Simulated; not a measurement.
Ge: single-point calculation

The run: single-point calculation of Ge (Im-3m, 1 atom in the cell). Method and program: DFT, PBEsol, PAW with the program's default frozen-core files, scalar-relativistic, no spin polarisation.

It belongs to a series of runs on one base structure; here: volume scaled by 1.0, to set the pressure. Figures and captions count atoms from 1; the log counts them from 0 in places.

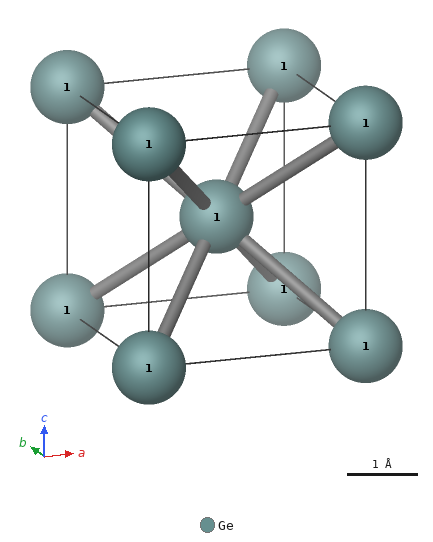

Figure 1. The input geometry (ball-and-stick view of the cell 2 times as large as that of the calculation, set on its symmetry axes, seen slightly off an axis; atoms are numbered from 1 in the order of the input). An atom can appear more than once, as a periodic image.

The input:
```yaml
crystal:
  lattice:
    - [-1.6614497616, 1.6614497616, 1.6614497616]
    - [1.6614497616, -1.6614497616, 1.6614497616]
    - [1.6614497616, 1.6614497616, -1.6614497616]
  atoms:
    - { symbol: Ge, position: [0.0, 0.0, 0.0] }
kpoints:
  mp_grid: { grid: [16, 16, 16] }
scf:
  occupations: { method: fermi_dirac, width: 0.08 }
hamiltonian:
  xc: pbesol
  pseudopotentials: { kind: paw }
output:
  forces: true
  stress: true
  eigenvalues: true
  write_density: true
  write_potential: true
  elf: true
  volumetric_format: npy
```

Command:
```bash
dft run input.yaml --threads 1 --pin off --max-ram 3584MiB --backend cpu --events-out ev --progress --plain --runs-dir out
```

What the program printed:
```
Engine: dft, aarch64-unknown-linux-gnu
Pseudopotentials: kind: paw
Pseudopotential: Ge, paw, valence charge 14, recommended cutoff 420 eV (normal), Ge.paw
Functional definition: PBEsol
  exchange = pbesol_x
  correlation = pbesol_c
Crystal: 1 atoms, lattice volume = 18.345 Å³
Basis set: ecut = 420 eV, 369 PW (Γ), exchange–correlation on 40×40×40 points (8 copies of the dense FFT grid, shifted against one another)
Bands: 11, of which v1, the nominal top of the filled ones, is band 7 counted from 1 (6 counted from 0)
Symmetry: 48 space group operations
Space group: Im-3m (ITA 229), of the structure as read, at distance tolerance 2.6e-5 Å
k-points: 145 of 4096
Non-local potential: Ge, projectors of the file, l = 0: 2, l = 1: 2, l = 2: 3, l = 3: 1
PAW form: soft (Blöchl's): semilocal exchange-correlation on the pseudo side does not see the compensation charge
PAW frozen core: Ge, regenerated for the run's functional, and the local potential with it (the file was generated under x = pbe(κ = 0.804, μ = 0.2195149727645171), c = pbe(β = 0.06672455060314922))
PAW one-centre angular grid: Ge, 590 points (default); XC on 64 Gauss nodes
Initial density: superposition of atomic densities (neutral atoms: chi_scale 0, normalization atom), corrected by the library's trained network
Initial wavefunctions: pseudopotential atomic-orbital guess
Functional: x = pbesol(κ = 0.804, μ = 0.12345679012345678), c = pbesol(β = 0.046)
SCF iter   1: F=—  HF=-4253.221117 eV  |F-HF|=—  |Δ(HF+E_count)|=         —  Δρ=1.52e-3  dr2=2.18e-4  ethr=1.77e-3  ⟨swp⟩=5.1  Hψ=8687  notcnv=0
preconditioner: auto → none  [metal: Δε(μ)=0.051 eV  Ē_g=27.183 eV  σ=0.080 eV  W_gap=0.16  n_scr=0 (ndim 8)  ℏωp=32.4 eV  f_vac=0.000  D(μ)=0.65/eV (n_scr^D=0)]
SCF iter   2: F=—  HF=-4253.220742 eV  |F-HF|=—  |Δ(HF+E_count)|=   3.75e-4  Δρ=3.93e-4  dr2=7.96e-6  ethr=1.56e-6  ⟨swp⟩=2.0  Hψ=3766  notcnv=0
SCF iter   3: F=—  HF=-4253.220759 eV  |F-HF|=—  |Δ(HF+E_count)|=   1.71e-5  Δρ=2.08e-4  dr2=2.27e-6  ethr=5.68e-8  ⟨swp⟩=2.0  Hψ=2597  notcnv=0
SCF iter   4: F=—  HF=-4253.220763 eV  |F-HF|=—  |Δ(HF+E_count)|=   3.58e-6  Δρ=8.63e-5  dr2=4.08e-7  ethr=1.62e-8  ⟨swp⟩=1.0  Hψ=1581  notcnv=0
iter 5 did not close the SCF: its close was put off for the readings that it lacked (scf_convergence_deferred on its scf_iter line)
SCF iter   5: F=-4253.220763 eV  HF=-4253.220763 eV  |F-HF|=3.19e-8  |Δ(HF+E_count)|=   6.91e-7  Δρ=1.82e-5  dr2=1.74e-8  ethr=2.91e-9  ⟨swp⟩=1.9  Hψ=1810  notcnv=0
SCF iter   6: F=-4253.220763 eV  HF=-4253.220763 eV  |F-HF|=3.70e-10  |Δ(HF+E_count)|=   3.27e-8  Δρ=1.98e-6  dr2=2.08e-10  ethr=1.24e-10  ⟨swp⟩=4.4  Hψ=7337  notcnv=0
SCF 1 converged in 6 iterations: F = -4253.220763 eV  dr2 = 2.08e-10
  greatest PAW one-centre occupation: 0.998 electrons in one spin orbital (limit 2), on the Ge atom at site 0 (counted from 0), in its partial waves of l = 2
SCF converged after 6 iterations
Free energy (F): -4253.220763 eV
Harris-Foulkes:  -4253.220763 eV  (|F-HF|=3.70e-10)
Internal energy: -4253.207733 eV  (E = F + TS)
E sigma→0 (E₀):  -4253.214248 eV
Entropy (-TS):   -0.013030 eV (-13.030 meV/atom)
Fermi energy:    11.345188 eV
--- Per-component energies (eV) ---
  E_band       = -109.029550
  E_kinetic    = 110.712477
  E_local      = -2105.696493  (includes V_loc(G=0)·N_el)
  E_nonlocal   = 416.741522
  E_hartree    = 920.354533
  E_xc         = -75.285901
  E_vxc        = -65.008102  (∫ρ·V_xc dr)
  E_paw        = -1975.446452  (= ΣΔE_a)
  E_vpaw       = -306.488594  (= ΣTr[D̂ρ^β])
  E_aug_tail   = 0.000241  (compensation charges beyond the density's cutoff)
  E_ewald      = -1545.505595
  E_core_change = 0.917936  (= ΣΔE_core)
  E_smearing   = -0.013030  (= −TS)
  E_closure    = -0.000000  (closes the sum)
  Σ components = -4253.220763   (vs F -4253.220763, Δ=0.00e0)
--- Forces (eV/Å), atoms counted from 1 ---
  atom   1  Ge    -0.00000000     0.00000000    -0.00000000
  max |Σ_I F_I| component: 3.08e-32 eV/Å
--- Stress (GPa, compression-positive) ---
       -0.044134      -0.000000       0.000000
        0.000000      -0.044134      -0.000000
        0.000000      -0.000000      -0.044134
  P = ⅓ Tr σ = -0.0441 GPa (-0.441 kbar)
--- Band table (eV; the first three rows and the last of 145) ---
  k-point 0: bands = ["-13.3410", "-13.3410", "-13.3410", "-13.2473", "-13.2473", "-2.0149", "20.8319", "20.8319", "20.8319", "26.4383", "26.4383"]
  k-point 1: bands = ["-13.3423", "-13.3393", "-13.3354", "-13.2487", "-13.2475", "-1.9093", "19.9757", "20.4148", "20.7207", "25.6771", "25.7689"]
  k-point 2: bands = ["-13.3459", "-13.3350", "-13.3193", "-13.2524", "-13.2478", "-1.5925", "17.9951", "19.5051", "20.4028", "24.4799", "24.5365"]
  k-point 144: bands = ["-13.3619", "-13.3619", "-13.2045", "-13.2045", "-13.2045", "8.9546", "10.8946", "10.8946", "10.8946", "15.7129", "15.7129"]
```

File rho_z.tsv:
```
# z_ang	rho[e/angstrom^3]
# format = dft-planar-average/11
# lattice	-1.661449762	1.661449762	1.661449762
# lattice	1.661449762	-1.661449762	1.661449762
# lattice	1.661449762	1.661449762	-1.661449762
# sites	1
# site	32	0.000000000	0.000000000	0.000000000
0.000000	2.410125e0
0.143886	2.120354e0
0.287772	1.485410e0
0.431657	9.069962e-1
0.575543	5.529894e-1
0.719429	3.732809e-1
0.863315	2.819852e-1
1.007200	2.303029e-1
1.151086	2.006876e-1
1.294972	1.847853e-1
1.438858	1.791686e-1
1.582743	1.847853e-1
1.726629	2.006876e-1
1.870515	2.303029e-1
2.014401	2.819852e-1
2.158287	3.732809e-1
2.302172	5.529894e-1
2.446058	9.069962e-1
2.589944	1.485410e0
2.733830	2.120354e0
```

File v_z.tsv:
```
# z_ang	v_es[eV]	v_tot[eV]
# format = dft-planar-average/11
# xc	pbesol
# density_cutoff_ev	1680
# datasets	Ge=:simpson_from_first_knot:soft:shift=-1170623
# lattice	-1.661449762	1.661449762	1.661449762
# lattice	1.661449762	-1.661449762	1.661449762
# lattice	1.661449762	1.661449762	-1.661449762
# sites	1
# site	32	0.000000000	0.000000000	0.000000000
0.000000	-5.229772e-1	-1.298766e1
0.143886	-2.340794e-1	-1.262244e1
0.287772	5.977816e-1	-1.155799e1
0.431657	1.877580e0	-9.894045e0
0.575543	3.483056e0	-7.786537e0
0.719429	5.318627e0	-5.410978e0
0.863315	7.282878e0	-2.965863e0
1.007200	9.143031e0	-7.181793e-1
1.151086	1.054230e1	9.800731e-1
1.294972	1.130141e1	1.924280e0
1.438858	1.152794e1	2.209419e0
1.582743	1.130141e1	1.924280e0
1.726629	1.054230e1	9.800731e-1
1.870515	9.143031e0	-7.181793e-1
2.014401	7.282878e0	-2.965863e0
2.158287	5.318627e0	-5.410978e0
2.302172	3.483056e0	-7.786537e0
2.446058	1.877580e0	-9.894045e0
2.589944	5.977816e-1	-1.155799e1
2.733830	-2.340794e-1	-1.262244e1
```

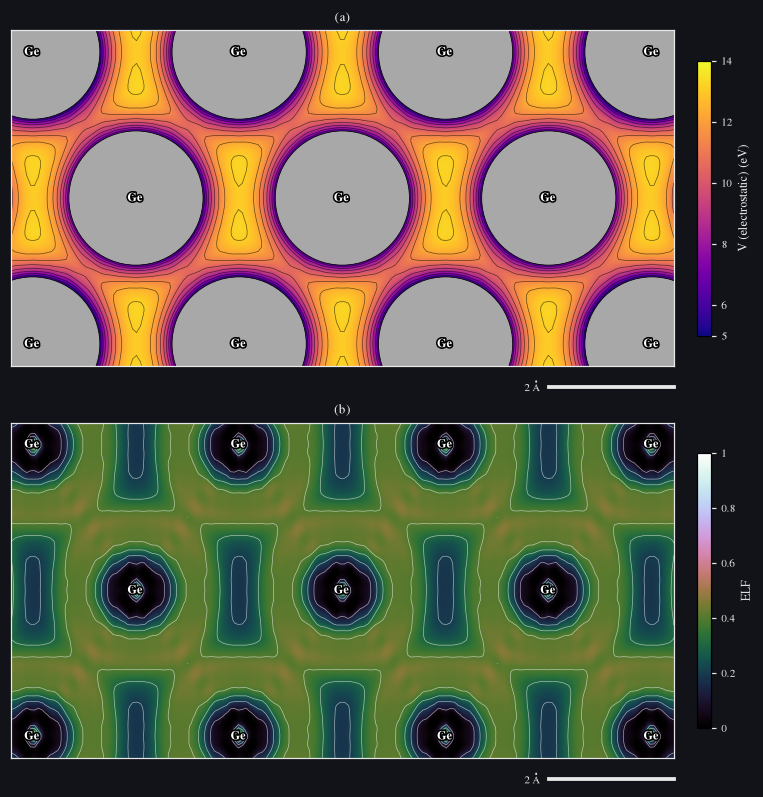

Figure 2. (a) electrostatic potential energy of an electron; (b) electron localisation function on the (101) plane of the conventional cell. Grey discs, where drawn, cover atomic cores. Atoms in the plane: Ge. Ge–Ge (2.88 Å): the ELF is about 0.40 at the midpoint (nearly free electrons, as in a simple metal). Outside the cores the potential energy rises away from the atoms and is highest about 1.7 Å from the nearest atoms; outside the discs it spans about 7 eV, and its zero is arbitrary. In a PAW calculation such maps are meaningful between the atoms, not at the nuclei.

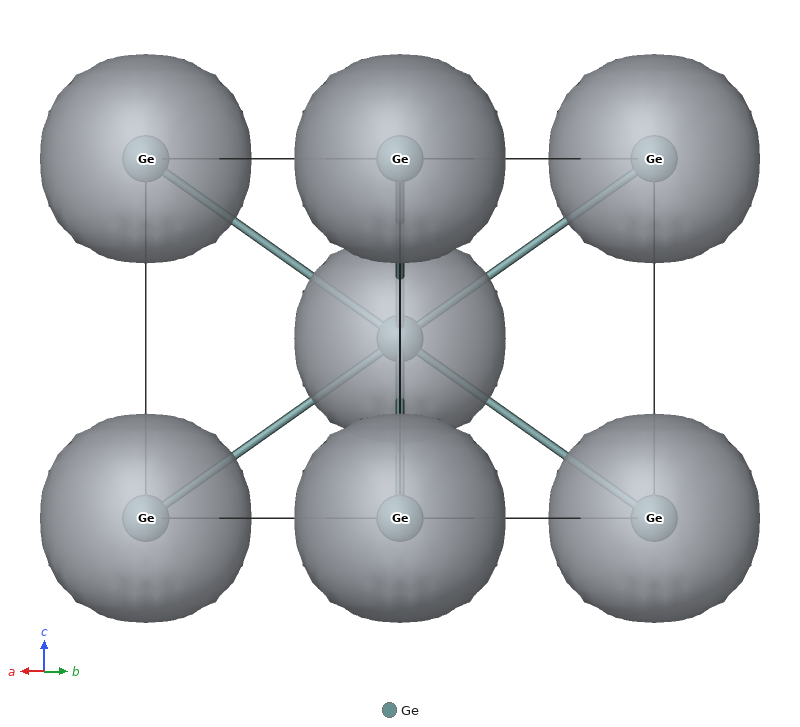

Figure 3. Isosurface of the valence electron density at 0.4 e/Å³ (grey), seen along [110]. Sticks mark near contacts. The outline is the cell set on symmetry axes. At this value the density breaks into separate islands; it holds about 80 % of the electrons treated as valence (semicore included). It is pinched off along the Ge–Ge (2.88 Å) contacts. On the grid the lowest density along these lines, outside the cores, is 0.23 e/Å³ (Ge–Ge, 2.88 Å).

Key numbers:

| quantity | value |
| --- | --- |
| outcome | converged |
| space group (tolerance 0.01 Å) | Im-3m (229) |
| electrons treated | 14 |
| free energy | −4253.2208 eV |
| Fermi energy | 11.345 eV |
| pressure | −0.04 GPa |
| largest force (length of the vector) | under 0.001 eV/Å |
| hardware | 1 thread of Arm Neoverse V2, 112 GiB of memory available, shared host |
| wall time | 1.9 s |
| peak memory | 0.29 GiB |
